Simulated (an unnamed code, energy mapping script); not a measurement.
# CsCrCl3 in a distorted perovskite structure: exchange couplings from total energies (octahedra turned by 9°)

Wanted: the magnetic order of CsCrCl3 in a distorted perovskite structure, its couplings and an estimate of its ordering temperature, by PBEsol+U (3.32 eV).

Program: the unnamed code. Level of theory: PBEsol with U = 3.32 eV on Cr d, ortho-atomic projectors; plane waves, U on orthogonalised atomic orbitals unless named otherwise, collinear spin, no spin–orbit coupling. Results are calculated unless marked as measured.

### Step 1. The structure

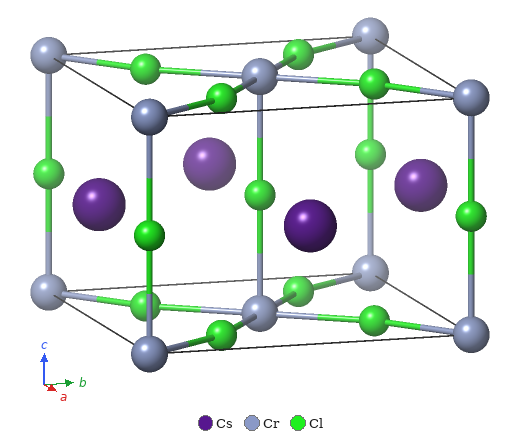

Start, viewed slightly off an axis; caesium purple, chromium light blue, chlorine green. Some periodic images of atoms are drawn too.

As a file:

```cif
data_structure
_symmetry_space_group_name_H-M 'P 1'
_symmetry_Int_Tables_number 1
_cell_length_a 6.9880
_cell_length_b 6.9880
_cell_length_c 5.0029
_cell_angle_alpha 90.000
_cell_angle_beta 90.000
_cell_angle_gamma 90.000
_cell_volume 244.30
loop_
_atom_site_label
_atom_site_type_symbol
_atom_site_fract_x
_atom_site_fract_y
_atom_site_fract_z
_atom_site_occupancy
Cs1 Cs 0.00000 0.50000 0.50000 1
Cs2 Cs 0.50000 0.00000 0.50000 1
Cr3 Cr 0.00000 0.00000 0.00000 1
Cr4 Cr 0.50000 0.50000 0.00000 1
Cl5 Cl 0.00000 0.00000 0.50000 1
Cl6 Cl 0.50000 0.50000 0.50000 1
Cl7 Cl 0.28960 0.21040 0.00000 1
Cl8 Cl 0.71040 0.78960 0.00000 1
Cl9 Cl 0.21040 0.71040 0.00000 1
Cl10 Cl 0.78960 0.28960 0.00000 1
```

This cell was built for the study (perovskite prototype, lattice guessed from radii), not taken from an experiment; the compound need not form in this structure.

The parent cell was relaxed beforehand in the unnamed code under PBEsol with U = 3.15 eV on Cr d, ortho-atomic projectors, from parallel moments.

This cell differs from the relaxed one by: octahedra turned by 9°. The bonds from the magnetic cation to the anions keep their length, so the cell shrinks in the plane.

The U corrects the self-interaction that lets semilocal functionals spread d and f electrons too far. Its value here is typed, not computed.

### Step 2. Seed run in the crystal's own cell

A corrected shell can settle in several orbital fillings. One parallel run, with an occupation width a fifth wider than the orders use, therefore is to supply the occupation matrices. All orders start from them.

Input file input.yaml:

```yaml
crystal:
  lattice:
    - [4.9412888322, 4.9412888322, 0.0]
    - [-4.9412888322, 4.9412888322, 0.0]
    - [0.0, 0.0, 5.002882619]
  atoms:
    - { symbol: Cs, position: [0.0, 0.5, 0.5] }
    - { symbol: Cs, position: [0.5, 0.0, 0.5] }
    - { symbol: Cr, position: [0.0, 0.0, 0.0], spin: 3.0 }
    - { symbol: Cr, position: [0.5, 0.5, 0.0], spin: 3.0 }
    - { symbol: Cl, position: [0.0, 0.0, 0.5] }
    - { symbol: Cl, position: [0.5, 0.5, 0.5] }
    - { symbol: Cl, position: [0.28959611, 0.21040389, 0.0] }
    - { symbol: Cl, position: [0.71040389, 0.78959611, 0.0] }
    - { symbol: Cl, position: [0.21040389, 0.71040389, 0.0] }
    - { symbol: Cl, position: [0.78959611, 0.28959611, 0.0] }
magnetization:
  spin_polarized: true
kpoints:
  mp_grid: { grid: [5, 5, 7] }
hamiltonian:
  xc: pbesol
  hubbard:
    sites: [{ species: Cr, l: d, u_eff: 3.32 }]
    projectors: ortho-atomic
scf:
  occupations: { method: fermi_dirac, width: 0.06 }
output:
  eigenvalues: true
```

Launch:

```
dft run input.yaml --threads 4 --pin off --max-ram 8192MiB --backend cpu --events-out ev --progress --plain --runs-dir out
```

Numbers of over 12 decimals in the logs are rounded to 6 here.

The program printed:

```text
Engine: dft, aarch64-unknown-linux-gnu
Pseudopotentials: kind: paw
Pseudopotential: Cs, paw, valence charge 9, recommended cutoff 420 eV (normal), Cs.paw
Pseudopotential: Cr, paw, valence charge 14, recommended cutoff 420 eV (normal), Cr.paw
Pseudopotential: Cl, paw, valence charge 7, recommended cutoff 420 eV (normal), Cl.paw
Functional definition: PBEsol
  exchange = pbesol_x
  correlation = pbesol_c
Crystal: 10 atoms, lattice volume = 244.304 Å³
Basis set: ecut = 420 eV, 4805 PW (Γ)
Bands: 57, of which v1, the nominal top of the filled ones, is band 44 counted from 1 (43 counted from 0)
Symmetry: 16 space group operations
Space group: P4/mbm (ITA 127), of the structure as read, at distance tolerance 6.3e-5 Å
Magnetic group: BNS 127.387 (UNI 1047), of the structure as read, at distance tolerance 6.3e-5 Å
k-points: 24 of 175
Non-local potential: Cs, projectors of the file, l = 0: 3, l = 1: 2, l = 2: 2, l = 3: 2
Non-local potential: Cr, projectors of the file, l = 0: 3, l = 1: 2, l = 2: 3, l = 3: 1
Non-local potential: Cl, projectors of the file, l = 0: 2, l = 1: 2, l = 2: 2
PAW form: soft (Blöchl's): semilocal exchange-correlation on the pseudo side does not see the compensation charge
PAW frozen core: Cs, regenerated for the run's functional, and the local potential with it (the file was generated under x = pbe(κ = 0.804, μ = 0.219515), c = pbe(β = 0.066725))
PAW frozen core: Cr, regenerated for the run's functional, and the local potential with it (the file was generated under x = pbe(κ = 0.804, μ = 0.219515), c = pbe(β = 0.066725))
PAW frozen core: Cl, regenerated for the run's functional, and the local potential with it (the file was generated under x = pbe(κ = 0.804, μ = 0.219515), c = pbe(β = 0.066725))
PAW one-centre angular grid: Cs, 194 points (default); XC on 64 Gauss nodes
PAW one-centre angular grid: Cr, 590 points (default); XC on 64 Gauss nodes
PAW one-centre angular grid: Cl, 110 points (default); XC on 64 Gauss nodes
Initial density: superposition of atomic densities (chi_scale 0.1, normalization cell, long waves kept (reshape's long-wave potential 0.00 eV rms))
Starting moments: Σ|m| = 6 μB on 2 of 10 sites
Initial wavefunctions: pseudopotential atomic-orbital guess
Functional: x = pbesol(κ = 0.804, μ = 0.123457), c = pbesol(β = 0.046)
SCF iter   1: F=—  HF=-24246.697232 eV  |F-HF|=—  |Δ(HF+E_count)|=         —  Δρ=4.71e-2 (↑4.71e-2 ↓2.27e-2)  dr2=8.99e0  dr2_m=1.64e0  M=8.000 μB ∫|m|=8.613 μB  β_m=1.00  ethr=3.10e-3  ⟨swp⟩=8.9  Hψ=11977  notcnv=0  defer=12
preconditioner: auto → Kerker (q_TF=auto, 2.301 Å⁻¹)  [metal: Δε(μ)=0.039 eV  Ē_g=9.837 eV  σ=0.060 eV  W_gap=0.16  n_scr=46 (ndim 8)  ℏωp=19.6 eV  f_vac=0.000  D(μ)=1.72/eV (n_scr^D=4)]
[...]
spin=Collinear: Kerker preconditioning applied to the charge; magnetization (m = ρ↑ − ρ↓) channel mixes plain (no charge-response kernel on spin).
[...]
an SCF along what the orbitals of the run's state read of its open shells (or to have them read: on a GPU, or by another smearing), with 8 of the crystal's symmetry operations given up (36 k-points in place of 24), reached no lower state that the run goes on to. This is no proof of a minimum
[...]
spin=Collinear: Kerker preconditioning applied to the charge; magnetization (m = ρ↑ − ρ↓) channel mixes plain (no charge-response kernel on spin).
[...]
an SCF along what the orbitals of the run's state read of its open shells (or to have them read: on a GPU, or by another smearing), with 8 of the crystal's symmetry operations given up (36 k-points in place of 24), reached no lower state that the run goes on to. This is no proof of a minimum
SCF converged after 16 iterations
Magnetization: 8.0000 μB (48.0000 up, 40.0000 down)
Absolute magnetization: 8.6770 μB (∫|ρ↑−ρ↓|, with the PAW one-centre terms)
Spin contamination: 0.1762 ħ² per cell (⟨S²⟩ above its minimum at these occupations)
Per-site moments (μB) at R_I (Å): [(0.00194701, 1.341788), (0.00194701, 1.341788), (3.597326, 1.031845), (3.597326, 1.031845), (-0.036995, 1.031845), (-0.036995, 1.031845), (-0.039784, 1.031845), (-0.039784, 1.031845), (-0.039784, 1.031845), (-0.039784, 1.031845)]
Free energy (F): -24245.655546 eV
Harris-Foulkes:  -24245.655546 eV  (|F-HF|=1.01e-8)
Internal energy: -24245.635727 eV  (E = F + TS)
E sigma→0 (E₀):  -24245.645637 eV
Entropy (-TS):   -0.019819 eV (-1.982 meV/atom)
Fermi energy:    6.277180 eV
--- Per-component energies (eV) ---
  E_band       = -725.150843
  E_kinetic    = 1938.465226
  E_local      = -6334.424562  (includes V_loc(G=0)·N_el)
  E_nonlocal   = 411.157926
  E_hartree    = 2561.255167
  E_xc         = -1256.735824
  E_vxc        = -1333.471409  (∫ρ·V_xc dr)
  E_hubbard    = 2.512920  (on-site DFT+U / exact-exchange correction)
  E_vhub       = -10.424773  (the Hubbard potential's part of the band-sum identity)
  E_paw        = -16162.832330  (= ΣΔE_a)
  E_vpaw       = -518.972816  (= ΣTr[D̂ρ^β])
  E_aug_tail   = 0.001248  (compensation charges beyond the density's cutoff)
  E_ewald      = -5406.114412
  E_core_change = 1.078912  (= ΣΔE_core)
  E_smearing   = -0.019819  (= −TS)
  E_closure    = 0.000000  (closes the sum)
  Σ components = -24245.655546   (vs F -24245.655546, Δ=0.00e0)
--- Band table (eV; the first three rows and the last of 48) ---
  k-point 0 ↑: bands = [... 40 lower, 4.0916, 4.0916, 4.1234, 4.5748, 4.6010, 4.6010, 5.2325, 5.3158, ... 9 higher]
  k-point 1 ↑: bands = [... 40 lower, 3.9576, 4.1650, 4.1650, 4.6069, 4.6821, 4.6821, 5.3219, 5.5863, ... 9 higher]
  k-point 2 ↑: bands = [... 40 lower, 4.0337, 4.4823, 4.4823, 4.6801, 4.8333, 4.8333, 5.3398, 6.0382, ... 9 higher]
  k-point 23 ↓: bands = [... 40 lower, 9.9529, 10.0655, 10.4807, 10.4937, 10.5157, 10.5583, 10.7424, 10.8103, ... 9 higher]
Occupation matrices written to <dir>
```

The job ended after 4.7 min (4 threads of Arm Neoverse V2, shared host; peak memory 2.7 GiB; 19 min of CPU time).

This step gave:

* final state: ferromagnetic
* electrons in the corrected shells: 4.654, 4.654 e
* largest moment: 3.597 μB

### Step 3. Order 1: parallel, cell A of 10 atoms

The parallel order is the zero of energy for this cell and mesh.

This run holds the same structure in another cell (a 6.988 → 5.003 Å, c 5.003 → 6.988 Å).

Input file input.yaml:

```yaml
crystal:
  lattice:
    - [0.0, 0.0, 5.002882619]
    - [4.9412888322, 4.9412888322, 0.0]
    - [-4.9412888322, 4.9412888322, 0.0]
  atoms:
    - { symbol: Cs, position: [0.5, 0.0, 0.5] }
    - { symbol: Cs, position: [0.5, 0.5, 0.0] }
    - { symbol: Cr, position: [0.0, 0.0, 0.0], spin: 3.0 }
    - { symbol: Cr, position: [0.0, 0.5, 0.5], spin: 3.0 }
    - { symbol: Cl, position: [0.5, 0.0, 0.0] }
    - { symbol: Cl, position: [0.5, 0.5, 0.5] }
    - { symbol: Cl, position: [0.0, 0.28959611, 0.21040389] }
    - { symbol: Cl, position: [0.0, 0.71040389, 0.78959611] }
    - { symbol: Cl, position: [0.0, 0.21040389, 0.71040389] }
    - { symbol: Cl, position: [0.0, 0.78959611, 0.28959611] }
magnetization:
  spin_polarized: true
kpoints:
  mp_grid: { grid: [7, 5, 5] }
hamiltonian:
  xc: pbesol
  hubbard:
    sites:
      - { species: Cr, l: d, u_eff: 3.32 }
      - { site: 2, l: d, u_eff: 3.32, starting_ns: [{ spin: up, occupation_matrix: cr3_major }, { spin: down, occupation_matrix: cr3_minor }] }
      - { site: 3, l: d, u_eff: 3.32, starting_ns: [{ spin: up, occupation_matrix: cr4_major }, { spin: down, occupation_matrix: cr4_minor }] }
    projectors: ortho-atomic
    occupation_matrices:
      cr3_major:
        matrix:
          - [0.674, 0.0, 0.0, 0.0, 0.0]
          - [0.0, 0.993, 0.0, 0.0, 0.0]
          - [0.0, 0.0, 0.993, 0.0, 0.0]
          - [0.0, 0.0, 0.0, 0.713, 0.101]
          - [0.0, 0.0, 0.0, 0.101, 0.956]
      cr3_minor:
        matrix:
          - [0.105, 0.0, 0.0, 0.0, 0.0]
          - [0.0, 0.038, 0.0, 0.0, 0.0]
          - [0.0, 0.0, 0.038, 0.0, 0.0]
          - [0.0, 0.0, 0.0, 0.101, -0.018]
          - [0.0, 0.0, 0.0, -0.018, 0.042]
      cr4_major:
        matrix:
          - [0.674, 0.0, 0.0, 0.0, 0.0]
          - [0.0, 0.993, 0.0, 0.0, 0.0]
          - [0.0, 0.0, 0.993, 0.0, 0.0]
          - [0.0, 0.0, 0.0, 0.713, -0.101]
          - [0.0, 0.0, 0.0, -0.101, 0.956]
      cr4_minor:
        matrix:
          - [0.105, 0.0, 0.0, 0.0, 0.0]
          - [0.0, 0.038, 0.0, 0.0, 0.0]
          - [0.0, 0.0, 0.038, 0.0, 0.0]
          - [0.0, 0.0, 0.0, 0.101, 0.018]
          - [0.0, 0.0, 0.0, 0.018, 0.042]
scf:
  occupations: { method: fermi_dirac, width: 0.05 }
output:
  eigenvalues: true
```

The program printed:

```text
[...]
Crystal: 10 atoms, lattice volume = 244.304 Å³
Basis set: ecut = 420 eV, 4805 PW (Γ)
Bands: 57, of which v1, the nominal top of the filled ones, is band 44 counted from 1 (43 counted from 0)
Symmetry: 16 space group operations
[...]
k-points: 24 of 175
[...]
Starting moments: Σ|m| = 6 μB on 2 of 10 sites
[...]
SCF iter   1: F=—  HF=-24247.253685 eV  |F-HF|=—  |Δ(HF+E_count)|=         —  Δρ=4.45e-2 (↑4.45e-2 ↓2.31e-2)  dr2=7.92e0  dr2_m=1.59e0  M=8.000 μB ∫|m|=8.571 μB  β_m=1.00  ethr=3.10e-3  ⟨swp⟩=8.8  Hψ=11933  notcnv=0  defer=12
[...]
SCF iter   7: F=—  HF=-24245.634732 eV  |F-HF|=—  |Δ(HF+E_count)|=   2.10e-2  Δρ=5.15e-4 (↑5.15e-4 ↓3.76e-4)  dr2=2.31e-3  dr2_m=3.32e-5  M=8.000 μB ∫|m|=8.673 μB  β_m=0.30  ethr=1.86e-5  ⟨swp⟩=2.3  Hψ=5004  notcnv=0  defer=216
[...]
spin-set hold released at iteration 7 (site moments contracting): the magnetisation degrees of freedom join the quasi-Newton model from the next iteration; the mixer history was flushed
SCF iter   8: F=—  HF=-24245.643235 eV  |F-HF|=—  |Δ(HF+E_count)|=   8.50e-3  Δρ=3.07e-4 (↑3.07e-4 ↓2.89e-4)  dr2=1.38e-3  dr2_m=1.57e-5  M=8.000 μB ∫|m|=8.677 μB  β_m=0.65  ethr=2.63e-6  ⟨swp⟩=2.0  Hψ=3858  notcnv=0  defer=216
[...]
SCF iter  14: F=-24245.652484 eV  HF=-24245.652484 eV  |F-HF|=7.64e-9  |Δ(HF+E_count)|=   1.32e-8  Δρ=1.84e-6 (↑1.84e-6 ↓1.43e-6)  dr2=5.40e-8  dr2_m=3.83e-10  M=8.000 μB ∫|m|=8.682 μB  ethr=1.14e-10  ⟨swp⟩=12.2  Hψ=10331  notcnv=0
SCF 1 converged in 14 iterations: F = -24245.652484 eV  dr2 = 5.40e-8
[...]
SCF converged after 14 iterations
Magnetization: 8.0000 μB (48.0000 up, 40.0000 down)
Absolute magnetization: 8.6774 μB (∫|ρ↑−ρ↓|, with the PAW one-centre terms)
[...]
Per-site moments (μB) at R_I (Å): [(0.00194897, 1.341788), (0.00194897, 1.341788), (3.597396, 1.031845), (3.597396, 1.031845), (-0.037079, 1.031845), (-0.037079, 1.031845), (-0.039776, 1.031845), (-0.039776, 1.031845), (-0.039776, 1.031845), (-0.039776, 1.031845)]
Free energy (F): -24245.652484 eV
[...]
Internal energy: -24245.638373 eV  (E = F + TS)
E sigma→0 (E₀):  -24245.645429 eV
Entropy (-TS):   -0.014111 eV (-1.411 meV/atom)
Fermi energy:    6.277040 eV
[...]
--- Specified on-site occupations, and those of the state reported ---
  electrons in the specified blocks: 9.3060 specified, 9.3079 found
  site 3 (l=d) ↑: largest change of an orbital's occupation 0.0014; electrons 4.3290 specified, 4.3298 found; spectral distance 0.0018
[...]
site 2 (l=d) ↓: largest change of an orbital's occupation 0.0003; electrons 0.3240 specified, 0.3241 found; spectral distance 0.0002
[...]
--- Band table (eV; the first three rows and the last of 48) ---
  k-point 0 ↑: bands = [... 40 lower, 4.0916, 4.0916, 4.1234, 4.5756, 4.6009, 4.6009, 5.2355, 5.3129, ... 9 higher]
  k-point 1 ↑: bands = [... 40 lower, 3.9361, 4.0683, 4.1712, 4.5652, 4.5661, 4.6100, 5.2933, 5.4884, ... 9 higher]
  k-point 2 ↑: bands = [... 40 lower, 4.1745, 4.2645, 4.3035, 4.4702, 4.4800, 4.5133, 5.3834, 5.4502, ... 9 higher]
  k-point 23 ↓: bands = [... 40 lower, 9.9540, 10.0664, 10.4816, 10.4938, 10.5157, 10.5597, 10.7422, 10.8101, ... 9 higher]
Occupation matrices written to <dir>
```

The job ended after 14 s (4 threads; peak memory 1 GiB; 53 s of CPU time).

Spin moment in the sphere by atom:

```tsv
atom	spin moment in the sphere (μB)
Cs1	0.00
Cs2	0.00
Cr3	3.60
Cr4	3.60
Cl5	-0.04
Cl6	-0.04
Cl7	-0.04
Cl8	-0.04
Cl9	-0.04
Cl10	-0.04
```

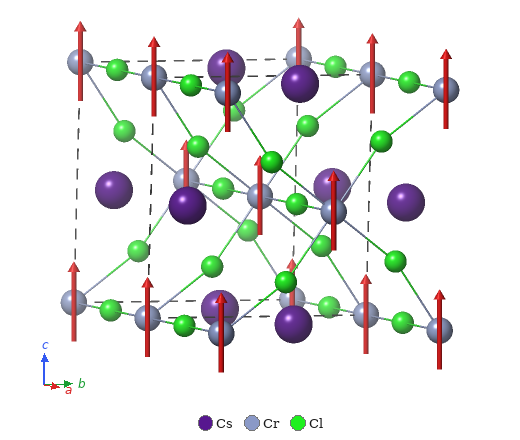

Spin moment in the sphere as arrows, the longest 3.60 μB. Up and down stand for the sign. Arrows give size and sign along the axis of quantisation, drawn up and down the page. 2×1×1 cells are drawn. Some periodic images of atoms are drawn too.

The run ends ferromagnetic.

(Continued in part 2 of 2.)

[Logs and program files are shortened in this print: banners, set-up blocks, solver, clock and traceback lines can be left out without a mark of their own.]

[Logs are printed without paths, hosts, clocks, repeated set-up lines and the standing remarks that a program may print on its own settings, such as how far it seeks lower states.]

[Hosts, paths, dates, database ids (printed as entryN), source tags and the programs' standing remarks are cut or masked in the printed files.]

[Where a cell is said to come from a database of computed structures, the database is the Materials Project.]
